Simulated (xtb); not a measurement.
# Geometry relaxation of C3H7SSi (part 1 of 2)

C3H7SSi, multiplicity 2, computed with GFN1-xTB, ALPB solvent thf (xtb 6.7.1 later snapshot).

The geometry was optimised with GFN1-xTB.

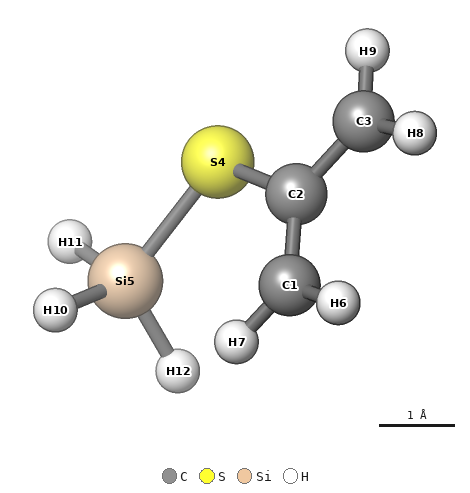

*The starting structure (ball-and-stick view, seen at a tilt; atoms are numbered from 1 in the order of the input).*

### Input (coord)
```
$coord
     -1.103089830728      2.127661540977     -1.211295548624  c
     -1.648332509466      0.406876931893      0.661347451835  c
     -3.903645050162      0.392193759905      1.960269600858  c
      0.538930993482     -1.977333827763      1.587294355641  s
      3.764844666308     -1.815081942703     -0.639672293186  si
     -2.464580811737      3.556918100816     -1.737357507197  h
      0.673781849735      2.128700890346     -2.218179422347  h
     -5.360000282627      1.763227857843      1.550217929076  h
     -4.284765014976     -0.978311214719      3.419648395123  h
      5.206837980226      0.510415026261     -0.409125705981  h
      5.254175619648     -3.887091049310      0.355022847033  h
      3.325842390296     -2.228213868069     -3.318170102230  h
$end
```

### File input.inp
```
$gbsa
   gbsagrid=vtight
$end
```

Hardware: 1 thread of Arm Neoverse N1, 98 GiB of memory available, shared host.

Run as:
```bash
xtb coord --opt --alpb thf --gfn 1 --input input.inp -c 0 -u 1 > run.log
```

### The program's output
```
* xtb version 6.7.1
   ID    Z sym.   atoms
    1    6 c      1-3
    2   16 s      4
    3   14 si     5
    4    1 h      6-12

           -------------------------------------------------
          |                Calculation Setup                |
           -------------------------------------------------

          program call               : xtb coord --opt --alpb thf --gfn 1 --input input.inp -c 0 -u 1
          coordinate file            : coord
          omp threads                :                     1

           -------------------------------------------------
          |                 G F N 1 - x T B                 |
           -------------------------------------------------

      * Hamiltonian:
        H0-scaling (s, p, d)           1.850000    2.250000    2.000000
        zeta-weighting                 0.000000
      * Dispersion:
        s8                             2.400000
        a1                             0.630000
        a2                             5.000000
        s9                             0.000000
      * Repulsion:
        kExp                           1.500000
        rExp                           1.000000
      * Coulomb:
        alpha                          2.000000
        third order                    atomic
        anisotropic                    false
      * Halogen bond correction:
        rad-scale                      1.300000
        damping                        0.440000

      * Solvation model:               ALPB
        Solvent                        thf
        Parameter file                 internal GFN1-xTB/ALPB
        Dielectric constant                7.6000E+00
        Reference state                gsolv [1 M gas/solution]
        Free energy shift                  6.2343E-03 Eh       3.9121E+00 kcal/mol
        Temperature                        2.9815E+02 K
        Density                            8.8300E-01 kg/L
        Solvent mass                       7.2106E+01 g/mol
        Interaction kernel             P16
        Born radius scaling (c1)           1.7918E+00
        Born radii integrator          GBOBC
        Born offset                        0.0000E+00 a0       0.0000E+00 AA
        H-bond correction              true
        Ion screening                  false
        Surface tension                    1.0000E-05 Eh       1.5569E+01 dyn/cm
        Grid points                              2030 per atom

          ...................................................
          :                      SETUP                      :
          :.................................................:
          :  # basis functions                  46          :
          :  # atomic orbitals                  44          :
          :  # shells                           26          :
          :  # electrons                        29          :
          :  # halogen bonds                     0          :
          :  max. iterations                   250          :
          :  Hamiltonian                  GFN1-xTB          :
          :  restarted?                      false          :
          :  GBSA solvation                   true          :
          :  PC potential                    false          :
          :  electronic temp.          300.0000000     K    :
          :  accuracy                    1.0000000          :
          :  -> integral cutoff          0.2500000E+02      :
          :  -> integral neglect         0.1000000E-07      :
          :  -> SCF convergence          0.1000000E-05 Eh   :
          :  -> wf. convergence          0.2000000E-04 e    :
          :  Broyden damping             0.4000000          :
          :  net charge                          0          :
          :  unpaired electrons                  1          :
          ...................................................

 iter      E             dE          RMSdq      gap      omega  full diag
   1    -15.7943539 -0.157944E+02  0.749E+00    3.93       0.0  T
   2    -15.8254453 -0.310914E-01  0.445E+00    3.87       1.0  T
   3    -15.8244740  0.971290E-03  0.888E-01    4.11       1.0  T
   4    -15.8281891 -0.371504E-02  0.216E-01    4.00       1.0  T
   5    -15.8283225 -0.133409E-03  0.635E-02    3.99       1.0  T
   6    -15.8283559 -0.334440E-04  0.642E-03    3.99       4.5  T
   7    -15.8283562 -0.265757E-06  0.223E-03    3.99      13.0  T
   8    -15.8283562 -0.891403E-08  0.112E-03    3.99      25.8  T
   9    -15.8283562 -0.917748E-09  0.892E-05    3.99     323.6  T
  10    -15.8283562 -0.427693E-10  0.251E-05    3.99    1149.8  T

   *** convergence criteria satisfied after 10 iterations ***

         #    Occupation            Energy/Eh            Energy/eV
      -------------------------------------------------------------
         1        2.0000           -0.8705337             -23.6884
       ...           ...                  ...                  ...
         9        2.0000           -0.5001971             -13.6111
        10        2.0000           -0.4870445             -13.2532
        11        2.0000           -0.4655015             -12.6669
        12        2.0000           -0.4619998             -12.5717
        13        2.0000           -0.4483945             -12.2014
        14        2.0000           -0.4227198             -11.5028
        15        1.0000           -0.3665782              -9.9751 (HOMO)
        16                         -0.2201319              -5.9901 (LUMO)
        17                         -0.2119150              -5.7665
        18                         -0.1938296              -5.2744
        19                         -0.1582000              -4.3048
        20                         -0.1527980              -4.1578
       ...                                ...                  ...
        44                          1.5228080              41.4377
      -------------------------------------------------------------
                  HL-Gap            0.1464464 Eh            3.9850 eV
             Fermi-level           -0.3440020 Eh           -9.3608 eV

 SCC (total)                   0 d,  0 h,  0 min,  0.017 sec
 SCC setup                      ...        0 min,  0.001 sec (  7.485%)
 Dispersion                     ...        0 min,  0.000 sec (  0.263%)
 classical contributions        ...        0 min,  0.000 sec (  0.084%)
 integral evaluation            ...        0 min,  0.004 sec ( 20.220%)
 iterations                     ...        0 min,  0.005 sec ( 30.250%)
 molecular gradient             ...        0 min,  0.007 sec ( 40.251%)
 printout                       ...        0 min,  0.000 sec (  1.335%)

         :::::::::::::::::::::::::::::::::::::::::::::::::::::
         ::                     SUMMARY                     ::
         :::::::::::::::::::::::::::::::::::::::::::::::::::::
         :: total energy             -15.637946697199 Eh    ::
         :: w/o Gsasa/hb/shift       -15.632224691843 Eh    ::
         :: gradient norm              0.003258367744 Eh/a0 ::
         :: HOMO-LUMO gap              3.985008328519 eV    ::
         ::.................................................::
         :: SCC energy               -15.828356180131 Eh    ::
         :: -> electrostatic           0.005768010396 Eh    ::
         :: -> Gsolv                  -0.006349500332 Eh    ::
         ::    -> Gelec               -0.000627494976 Eh    ::
         ::    -> Gsasa               -0.011328122956 Eh    ::
         ::    -> Ghb                 -0.000628169818 Eh    ::
         ::    -> Gshift               0.006234287418 Eh    ::
         :: repulsion energy           0.195409154222 Eh    ::
         :: dispersion energy         -0.004999671290 Eh    ::
         :: halogen bond corr.         0.000000000000 Eh    ::
         :: add. restraining           0.000000000000 Eh    ::
         :: total charge               0.000000000000 e     ::
         :::::::::::::::::::::::::::::::::::::::::::::::::::::

      -----------------------------------------------------------
     |                   =====================                   |
     |                        A N C O P T                        |
     |                   =====================                   |
     |               Approximate Normal Coordinate               |
     |                Rational Function Optimizer                |
      -----------------------------------------------------------

          ...................................................
          :                      SETUP                      :
          :.................................................:
          :   optimization level            normal          :
          :   max. optcycles                   200          :
          :   ANC micro-cycles                  20          :
          :   degrees of freedom                30          :
          :.................................................:
          :   RF solver                   davidson          :
          :   write xtbopt.log                true          :
          :   linear?                        false          :
          :   energy convergence         0.5000000E-05 Eh   :
          :   grad. convergence          0.1000000E-02 Eh/α :
          :   maximum RF displ.          1.0000000          :
          :   Hlow (freq-cutoff)         0.1000000E-01      :
          :   Hmax (freq-cutoff)         5.0000000          :
          :   S6 in model hess.         20.0000000          :
          ...................................................

generating ANC from exact Hessian ...
Using Lindh-Hessian (1995)
 Shifting diagonal of input Hessian by    9.9893168928533154E-003
 Lowest  eigenvalues of input Hessian
    0.000000    0.000000    0.000000    0.000000    0.000000    0.000000
    0.010000    0.010662    0.011372    0.016676    0.018008    0.021081
    0.022419    0.025088    0.034353    0.036183    0.037163    0.040038
 Highest eigenvalues
    0.633128    0.909422    1.235954    1.287954    1.654091    1.871408

........................................................................
.............................. CYCLE    1 ..............................
........................................................................

 iter      E             dE          RMSdq      gap      omega  full diag
   1    -15.8283562 -0.158284E+02  0.201E-06    3.99       0.0  T
   2    -15.8283562 -0.142109E-13  0.101E-06    3.99   28452.9  T
   3    -15.8283562  0.195399E-13  0.567E-07    3.99   50882.2  T
     SCC iter.                  ...        0 min,  0.002 sec
     gradient                   ...        0 min,  0.007 sec
 * total energy  :   -15.6379467 Eh     change       -0.1909584E-11 Eh
   gradient norm :     0.0032583 Eh/α   predicted     0.0000000E+00 (-100.00%)
   displ. norm   :     0.0258148 α      lambda       -0.3280609E-04
   maximum displ.:     0.0203476 α      in ANC's #7, #10, #13, ...

........................................................................
.............................. CYCLE    2 ..............................
........................................................................

 iter      E             dE          RMSdq      gap      omega  full diag
   1    -15.8281334 -0.158281E+02  0.104E-02    3.98       0.0  T
   2    -15.8281344 -0.100300E-05  0.360E-03    3.98       8.0  T
   3    -15.8281345 -0.111513E-06  0.195E-03    3.98      14.8  T
   4    -15.8281345 -0.840813E-08  0.706E-04    3.98      40.9  T
   5    -15.8281345 -0.127628E-09  0.286E-04    3.98     100.9  T
   6    -15.8281345 -0.266803E-09  0.810E-05    3.98     356.3  T
   7    -15.8281345 -0.797407E-11  0.131E-05    3.98    2197.5  T
     SCC iter.                  ...        0 min,  0.003 sec
     gradient                   ...        0 min,  0.007 sec
 * total energy  :   -15.6379626 Eh     change       -0.1590477E-04 Eh
   gradient norm :     0.0015211 Eh/α   predicted    -0.1641364E-04 (   3.20%)
   displ. norm   :     0.0161660 α      lambda       -0.6737346E-05
   maximum displ.:     0.0124855 α      in ANC's #4, #13, #1, ...

........................................................................
.............................. CYCLE    3 ..............................
........................................................................

 iter      E             dE          RMSdq      gap      omega  full diag
   1    -15.8279141 -0.158279E+02  0.661E-03    3.98       0.0  T
   2    -15.8279143 -0.243740E-06  0.221E-03    3.99      13.0  T
   3    -15.8279143 -0.170596E-07  0.126E-03    3.99      22.9  T
   4    -15.8279143 -0.358232E-08  0.273E-04    3.99     105.8  T
   5    -15.8279143 -0.124970E-09  0.120E-04    3.99     241.2  T
   6    -15.8279143 -0.225224E-10  0.501E-05    3.99     576.7  T
     SCC iter.                  ...        0 min,  0.003 sec
     gradient                   ...        0 min,  0.007 sec
 * total energy  :   -15.6379658 Eh     change       -0.3186368E-05 Eh
   gradient norm :     0.0007230 Eh/α   predicted    -0.3368776E-05 (   5.72%)
   displ. norm   :     0.0102541 α      lambda       -0.1758597E-05
   maximum displ.:     0.0096704 α      in ANC's #4, #1, #12, ...

   *** GEOMETRY OPTIMIZATION CONVERGED AFTER 3 ITERATIONS ***

------------------------------------------------------------------------
 total energy gain   :        -0.0000191 Eh       -0.0120 kcal/mol
 total RMSD          :         0.0085716 a0        0.0045 Å
 total power (kW/mol):        -0.0167079 (step)   -1.1159 (real)
------------------------------------------------------------------------

 ANCopt (total)                0 d,  0 h,  0 min,  0.045 sec
 optimizer setup                ...        0 min,  0.000 sec (  0.156%)
 model hessian                  ...        0 min,  0.001 sec (  1.740%)
 ANC generation                 ...        0 min,  0.000 sec (  0.658%)
 coordinate transformation      ...        0 min,  0.000 sec (  0.050%)
 single point calculation       ...        0 min,  0.043 sec ( 95.498%)
 optimization log               ...        0 min,  0.000 sec (  0.662%)
 hessian update                 ...        0 min,  0.000 sec (  0.046%)
 rational function              ...        0 min,  0.000 sec (  0.815%)
```

Run time: the xtb run behind this (12 atoms in its input) needed 0.1 s (wall time) on one thread of Arm Neoverse N1. The machine was shared with other jobs.
